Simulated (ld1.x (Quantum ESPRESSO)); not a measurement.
# A TM potential for P, from input to tests

Aim: build the potential from the settings below, then test how well it stands in for the atom: other configurations, scattering, ghost states and the plane-wave cutoff that it needs.

Method: ld1.x (Quantum ESPRESSO) 7.5, PBE, scalar-relativistic.

## Step 1: Starting point

Typed settings, in words:

```json
{
 "element": "phosphorus (P, Z = 15)",
 "type": "norm-conserving Troullier–Martins (Kleinman–Bylander form)",
 "frozen core": "[Ne]",
 "valence charge": "5",
 "reference configuration": "3s2 3p3",
 "partial waves": "3s (bound): rc 1.05 bohr; 3p (bound): rc 1.30 bohr; 3d channel at 0.05 Ry: rc 1.40 bohr",
 "local potential": "all-electron potential smoothed inside 0.85 bohr (lloc = -1)",
 "core correction": "Bessel-smoothed model core inside 0.50 bohr"
}
```

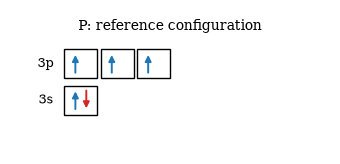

The outer shells as boxes. The arrows follow Hund's rule for the drawing; the calculation itself is spin-unpolarised.

The nodes and maxima of the atom's own shells, from an earlier all-electron run, set the scale for the radii.

All-electron outer shells of the reference configuration (PBE, scalar-relativistic, ld1.x):

```json
{"shell": "2s", "level (eV)": "-173.99", "outermost node (bohr)": "0.14", "outermost maximum (bohr)": "0.42"}
{"shell": "2p", "level (eV)": "-124.49", "outermost node (bohr)": "–", "outermost maximum (bohr)": "0.36"}
{"shell": "3s", "level (eV)": "-13.97", "outermost node (bohr)": "0.65", "outermost maximum (bohr)": "1.58"}
{"shell": "3p", "level (eV)": "-5.51", "outermost node (bohr)": "0.64", "outermost maximum (bohr)": "1.83"}
```

## Step 2: The generation run

The input, P.in:

```
 &input
   title='P', zed=15., rel=1, dft='PBE', iswitch=3,
   config='[Ne] 3s2 3p3 3d-2',
   nld=3, rlderiv=1.55, eminld=-3.0, emaxld=5.0, deld=0.02
 /
 &inputp
   pseudotype=2, tm=.true., lloc=-1, rcloc=0.85,
   nlcc=.true., new_core_ps=.true., rcore=0.50,
   file_pseudopw='P.UPF', file_wfcaegen='ae.wfc', file_wfcncgen='nc.wfc', file_beta='beta', file_chi='chi'
 /
3
3S  1  0   2.00   0.00  1.05  1.05  0.0
3P  2  1   3.00   0.00  1.30  1.30  0.0
3D  3  2  -2.00   0.05  1.40  1.40  0.0
 &test
   configts(1)='3s2 3p3'
 /
```

The run is started by

```sh
$ ld1.x < P.in > P.out
```

The output, P.out (without the banner and most projector matrices):

```text
     Program LD1 v.7.5
     --------------------------- All-electron run ----------------------------

     P
     scalar relativistic calculation

     atomic number is 15.00
     dft =PBE   lsd =0 sic =0 latt =0  beta=0.20 tr2=1.0E-14
     Exchange-correlation= PBE
                           (   1   4   3   4   0   0   0)
     mesh =1147 r(mesh) = 101.18493 a.u. xmin = -7.00 dx = 0.01250
     1 Ry =  13.60569312 eV, c = 137.03599908

     n l     nl                  e(Ry)          e(Ha)          e(eV)
     1 0     1S 1( 2.00)      -153.1838       -76.5919     -2084.1715
     2 0     2S 1( 2.00)       -12.7881        -6.3941      -173.9915
     2 1     2P 1( 6.00)        -9.1501        -4.5751      -124.4937
     3 0     3S 1( 2.00)        -1.0267        -0.5134       -13.9693
     3 1     3P 1( 3.00)        -0.4047        -0.2024        -5.5068

     final scf error:  5.1E-15 reached in  24 iterations

     Etot =    -683.805637 Ry,    -341.902819 Ha,   -9303.649656 eV

     Ekin =     685.944791 Ry,     342.972395 Ha,    9332.754320 eV
     Encl =   -1630.856241 Ry,    -815.428120 Ha,  -22188.929539 eV
     Eh   =     307.091979 Ry,     153.545990 Ha,    4178.199232 eV
     Exc  =     -45.986166 Ry,     -22.993083 Ha,    -625.673668 eV

     normalization and overlap integrals

     s(1S/1S) =  1.000000  <r> =   0.1036  <r2> =    0.0144  r(max) =   0.0675
     s(2S/2S) =  1.000000  <r> =   0.5197  <r2> =    0.3221  r(max) =   0.4187
     s(2P/2P) =  1.000000  <r> =   0.4853  <r2> =    0.2957  r(max) =   0.3559
     s(3S/3S) =  1.000000  <r> =   1.8959  <r2> =    4.1855  r(max) =   1.5753
     s(3P/3P) =  1.000000  <r> =   2.3728  <r2> =    6.7870  r(max) =   1.8302

     ------------------------ End of All-electron run ------------------------

     --------------------- Generating NC pseudopotential ---------------------

      Generating local potential from pseudized AE potential:
      Matching radius rcloc =   0.8500

      Local pseudo, rcloc= 0.854 Estimated cut-off energy=    32.84 Ry

      Computing core charge for nlcc:

       r > 0.51 : true rho core
      Core charge pseudized with two Bessel functions
      Integrated core pseudo-charge :   8.52

      Wfc   3S  rcut= 1.043  Using Troullier-Martins method

      Wfc   3P  rcut= 1.306  Using Troullier-Martins method

      Wfc   3D  rcut= 1.408  Using Troullier-Martins method

     ------------------- End of pseudopotential generation -------------------

     [... the all-electron block is printed once more ...]


     Computing logarithmic derivative in   1.54607
     Computing logarithmic derivative in   1.54607
     Computing the partial wave expansion
     R is outside the sphere for l=    0 j= 0.00
     R is outside the sphere for l=    1 j= 0.00
     R is outside the sphere for l=    2 j= 0.00

     ---------------------- Testing the pseudopotential ----------------------

     P
     scalar relativistic calculation

     atomic number is 15.00   valence charge is  5.00
     dft =PBE   lsd =0 sic =0 latt =0  beta=0.20 tr2=1.0E-14
     mesh =1147 r(mesh) = 101.18493 xmin = -7.00 dx = 0.01250

     n l     nl             e AE (Ry)        e PS (Ry)    De AE-PS (Ry)
     1 0     3S   1( 2.00)       -1.02672       -1.02671       -0.00002
     2 1     3P   1( 3.00)       -0.40475       -0.40474       -0.00001

     eps = 4.2E-15  iter =  7

     Etot =    -683.805637 Ry,    -341.902819 Ha,   -9303.649656 eV
     Etotps =   -37.821697 Ry,     -18.910849 Ha,    -514.590404 eV

     Ekin =       5.138704 Ry,       2.569352 Ha,      69.915633 eV
     Encl =     -28.213319 Ry,     -14.106659 Ha,    -383.861754 eV
     Ehrt =      10.409983 Ry,       5.204992 Ha,     141.635038 eV
     Ecxc =     -28.368263 Ry,     -14.184132 Ha,    -385.969884 eV
     (Ecc =     -24.910952 Ry,     -12.455476 Ha,    -338.930769 eV)
     Epseu=       3.211197 Ry,       1.605599 Ha,      43.690563 eV

     ---------------------- End of pseudopotential test ----------------------
```

Wall time 1.4 s (1 thread of Neoverse-V1, shared host). This counts the later configuration tests of the new file too.

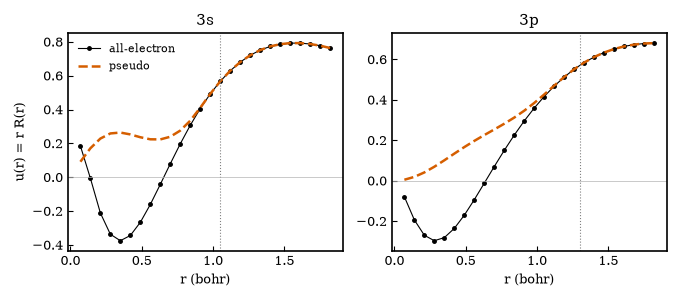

All-electron and pseudo partial waves (3s, 3p), with the matching radii dotted. The curves join 26 sampled radii.

## Step 3: Configuration tests

The input, P.test.in:

```
 &input
   title='P', zed=15., rel=1, dft='PBE', iswitch=2,
   config='[Ne] 3s2 3p3 3d-2'
 /
 &test
   file_pseudo='P.UPF', nconf=8,
   configts(1)='3s2 3p3',
   configts(2)='3s2 3p2',
   configts(3)='3s2 3p1',
   configts(4)='3s2 3p0',
   configts(5)='3s0 3p5',
   configts(6)='3s1 3p4',
   configts(7)='3s2 3p3.3',
   configts(8)='3s1 3p0'
 /
```

The run is started by

```sh
$ ld1.x < P.test.in > P.test.out
```

P.test.out, the pseudopotential blocks, each with the warnings that came before it:

```text
     ---------------------- Testing the pseudopotential ----------------------

     P
     scalar relativistic calculation

     atomic number is 15.00   valence charge is  5.00
     dft =PBE   lsd =0 sic =0 latt =0  beta=0.20 tr2=1.0E-14
     mesh =1147 r(mesh) = 101.18493 xmin = -7.00 dx = 0.01250

     n l     nl             e AE (Ry)        e PS (Ry)    De AE-PS (Ry)
     1 0     3S   1( 2.00)       -1.02672       -1.02671       -0.00002
     2 1     3P   1( 3.00)       -0.40475       -0.40474       -0.00001

     eps = 4.8E-15  iter =  8

     Etot =    -683.805637 Ry,    -341.902819 Ha,   -9303.649656 eV
     Etotps =   -37.821697 Ry,     -18.910848 Ha,    -514.590401 eV

     Ekin =       5.138707 Ry,       2.569354 Ha,      69.915675 eV
     Encl =     -28.213325 Ry,     -14.106662 Ha,    -383.861840 eV
     Ehrt =      10.409983 Ry,       5.204992 Ha,     141.635037 eV
     Ecxc =     -28.368265 Ry,     -14.184132 Ha,    -385.969902 eV
     (Ecc =     -24.910952 Ry,     -12.455476 Ha,    -338.930769 eV)
     Epseu=       3.211202 Ry,       1.605601 Ha,      43.690629 eV

     ---------------------- End of pseudopotential test ----------------------

     ---------------------- Testing the pseudopotential ----------------------

     P
     [...]
     n l     nl             e AE (Ry)        e PS (Ry)    De AE-PS (Ry)
     1 0     3S   1( 2.00)       -1.71157       -1.71825        0.00668  !
     2 1     3P   1( 2.00)       -1.04479       -1.04994        0.00514  !

     eps = 8.7E-15  iter = 14

     Etot =    -683.090526 Ry,    -341.545263 Ha,   -9293.920070 eV
     Etotps =   -37.103822 Ry,     -18.551911 Ha,    -504.823210 eV
     dEtot_ae =       0.715111 Ry
     dEtot_ps =       0.717875 Ry,   Delta E=      -0.002764 Ry

     [...]
     ---------------------- End of pseudopotential test ----------------------

     ---------------------- Testing the pseudopotential ----------------------

     P
     [...]
     n l     nl             e AE (Ry)        e PS (Ry)    De AE-PS (Ry)
     1 0     3S   1( 2.00)       -2.49572       -2.50495        0.00923  !
     2 1     3P   1( 1.00)       -1.78418       -1.79686        0.01267  !

     eps = 4.3E-15  iter = 15

     Etot =    -681.683247 Ry,    -340.841624 Ha,   -9274.773072 eV
     Etotps =   -35.687915 Ry,     -17.843958 Ha,    -485.558826 eV
     dEtot_ae =       2.122390 Ry
     dEtot_ps =       2.133781 Ry,   Delta E=      -0.011392 Ry

     [...]
     ---------------------- End of pseudopotential test ----------------------

     ---------------------- Testing the pseudopotential ----------------------

     P
     [...]
     n l     nl             e AE (Ry)        e PS (Ry)    De AE-PS (Ry)
     1 0     3S   1( 2.00)       -3.35247       -3.36441        0.01194  !
     2 1     3P   1( 0.00)       -2.59815       -2.62560        0.02746  !

     eps = 8.1E-16  iter = 10

     Etot =    -679.497469 Ry,    -339.748735 Ha,   -9245.034047 eV
     Etotps =   -33.482900 Ry,     -16.741450 Ha,    -455.558057 eV
     dEtot_ae =       4.308168 Ry
     dEtot_ps =       4.338797 Ry,   Delta E=      -0.030629 Ry

     [...]
     ---------------------- End of pseudopotential test ----------------------

     ---------------------- Testing the pseudopotential ----------------------

     P
     [...]
     n l     nl             e AE (Ry)        e PS (Ry)    De AE-PS (Ry)
     1 0     3S   1( 0.00)       -1.12597       -1.12387       -0.00210
     2 1     3P   1( 5.00)       -0.48451       -0.48379       -0.00073

     eps = 6.8E-15  iter = 13

     Etot =    -682.541430 Ry,    -341.270715 Ha,   -9286.449244 eV
     Etotps =   -36.556028 Ry,     -18.278014 Ha,    -497.370096 eV
     dEtot_ae =       1.264207 Ry
     dEtot_ps =       1.265669 Ry,   Delta E=      -0.001462 Ry

     [...]
     ---------------------- End of pseudopotential test ----------------------

     ---------------------- Testing the pseudopotential ----------------------

     P
     [...]
     n l     nl             e AE (Ry)        e PS (Ry)    De AE-PS (Ry)
     1 0     3S   1( 1.00)       -1.07856       -1.08029        0.00173
     2 1     3P   1( 4.00)       -0.44625       -0.44699        0.00074

     eps = 5.2E-15  iter = 11

     Etot =    -683.178392 Ry,    -341.589196 Ha,   -9295.115554 eV
     Etotps =   -37.192858 Ry,     -18.596429 Ha,    -506.034613 eV
     dEtot_ae =       0.627245 Ry
     dEtot_ps =       0.628839 Ry,   Delta E=      -0.001594 Ry

     [...]
     ---------------------- End of pseudopotential test ----------------------

     Warning: convergence not achieved
     Warning: n=1, l=0 expected 0 nodes, found 1
     ---------------------- Testing the pseudopotential ----------------------

     P
     [...]
     n l     nl             e AE (Ry)        e PS (Ry)    De AE-PS (Ry)
     1 0     3S   1( 2.00)       -0.84720       -0.84253       -0.00467
     2 1     3P   1( 3.30)       -0.23793       -0.23701       -0.00092

     eps = 1.3E-02  iter =201

     Etot =    -683.901688 Ry,    -341.950844 Ha,   -9304.956491 eV
     Etotps =   -37.957696 Ry,     -18.978848 Ha,    -516.440759 eV
     dEtot_ae =      -0.096051 Ry
     dEtot_ps =      -0.135999 Ry,   Delta E=       0.039948 Ry

     [...]
     ---------------------- End of pseudopotential test ----------------------

     ---------------------- Testing the pseudopotential ----------------------

     P
     [...]
     n l     nl             e AE (Ry)        e PS (Ry)    De AE-PS (Ry)
     1 0     3S   1( 1.00)       -4.29705       -4.28433       -0.01273  !
     2 1     3P   1( 0.00)       -3.50109       -3.53014        0.02905  !

     eps = 1.6E-15  iter =  7

     Etot =    -675.675139 Ry,    -337.837569 Ha,   -9193.028591 eV
     Etotps =   -29.659250 Ry,     -14.829625 Ha,    -403.534650 eV
     dEtot_ae =       8.130498 Ry
     dEtot_ps =       8.162447 Ry,   Delta E=      -0.031949 Ry

     [...]
     ---------------------- End of pseudopotential test ----------------------
```

1 test gave no usable energy difference (3s2 3p3.3).

Excitation and ionisation energies from 3s2 3p3, with the error of the potential.

```tsv
valence configuration	charge	ΔE all-electron (eV)	error AE − PS (meV)
3s2 3p2	+1	9.730	-38
3s2 3p1	+2	28.877	-155
3s2 3p0	+3	58.616	-417
3s0 3p5	0	17.200	-20
3s1 3p4	0	8.534	-22
3s1 3p0	+4	110.621	-435
```

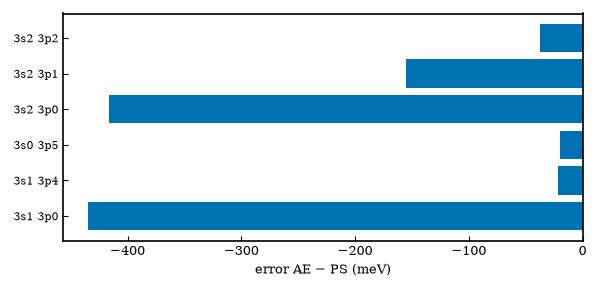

Error of the potential in each test configuration.

## Step 4: Logarithmic derivatives

Taken from the files of the generation run. The phase is arctan(r·u′/u) with u = r·R, unwrapped, with energies in Ry. A pole is an energy at which the radial function vanishes at the test radius. The pseudo phase is shifted by a multiple of π to meet the all-electron one at the reference energy. Levels narrower than the energy grid can be missing from the poles. The last column is the largest difference on the grid between −1 and +1 Ry.

| channel | radius (bohr) | reference (Ry) | poles AE | poles PS | window around the reference with phases within 0.05 rad (Ry) | largest difference near zero (rad) |
| --- | --- | --- | --- | --- | --- | --- |
| s | 1.55 | -1.03 | none | -1.34 | -1.3 to -0.1 | 0.062 |
| p | 1.55 | -0.40 | none | 4.05 | below 1.1 | 0.037 |
| d | 1.55 | 0.05 | none | none | the whole range | 0.000 |

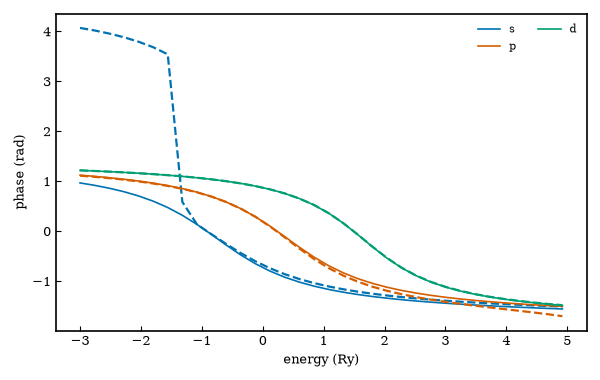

All-electron (solid) and pseudo (dashed) phases against energy.

## Step 5: Cutoff and ghost test in a Bessel basis

A separate test, outside the generator: the pseudo-atom's Hamiltonian at the reference potential is diagonalised in spherical Bessel functions j_l(qr) that vanish at 20 bohr, with q² up to the cutoff.

All-electron valence levels (Ry): 3s -1.0267, 3p -0.4047. The lowest levels of each channel (Ry) by cutoff; the last column sums, over occupied levels, occupation times the distance from the level at 400 Ry. A positive value at high cutoff is not a bound level.

```tsv
cutoff (Ry)	s #1	s #2	p #1	d #1	f #1	Σ f·Δε (mRy)
8	-0.8536	-0.0162	-0.3916	0.0641	0.1143	385.7
21	-1.0225	-0.0258	-0.3937	0.0638	0.1143	41.4
50	-1.0476	-0.3127	-0.4015	0.0636	0.1143	51.6
80	-1.2943	-1.0236	-0.4044	0.0636	0.1143	7.2
90	-1.3317	-1.0248	-0.4044	0.0636	0.1143	4.6
180	-1.3438	-1.0256	-0.4047	0.0636	0.1143	2.2
260	-1.3473	-1.0261	-0.4047	0.0636	0.1143	1.0
350	-1.3497	-1.0266	-0.4047	0.0636	0.1143	0.0
400	-1.3498	-1.0266	-0.4047	0.0636	0.1143	0.0
```

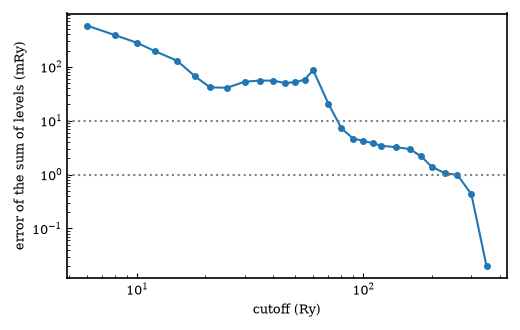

Occupation-weighted error of the valence levels against the cutoff; the dotted lines mark 10 and 1 mRy.

The sum stays within 10 mRy from 80 Ry and within 1 mRy from 260 Ry. The sum leaves out empty levels, which can need more. Ghost test: ghost state, bound below the all-electron valence or empty levels of the same l: s at -18.4 eV.

## Step 6: Results

| quantity | value |
| --- | --- |
| cutoffs for 10 and 1 mRy, occupied levels | 80 Ry and 260 Ry |
| bound ghosts | s at -18.36 eV |
| largest test error (AE − PS) | -435 meV, for 3s1 3p0 (1 test unsolved) |
| largest phase difference near zero energy, channels read | 0.062 rad |

In words: It has a bound ghost (s), a state that the atom doesn't have, and that rules the file out. By total energies transferability is poor: the largest error is 435 meV on 110.6 eV, for 3s1 3p0. That test lies far up in energy; among those under 40 eV, nearer to bonding, the largest error is 155 meV. Of the tests 1 gave no usable energy difference, which is a warning in itself. It counts as hard, with 80 Ry needed at the looser tolerance. The tighter tolerance needs 260 Ry, and converged work needs a cutoff nearer that. The slowest occupied level is 3s: taken alone it needs 200 Ry to come within 1 mRy, against 70 Ry for 3p. Of the channels read, s scatters worst near zero energy, by up to 0.06 rad. The pseudo curves have a pole with no partner nearby in the atom's: s at -1.34 Ry. All of this concerns the isolated atom, not yet a solid.
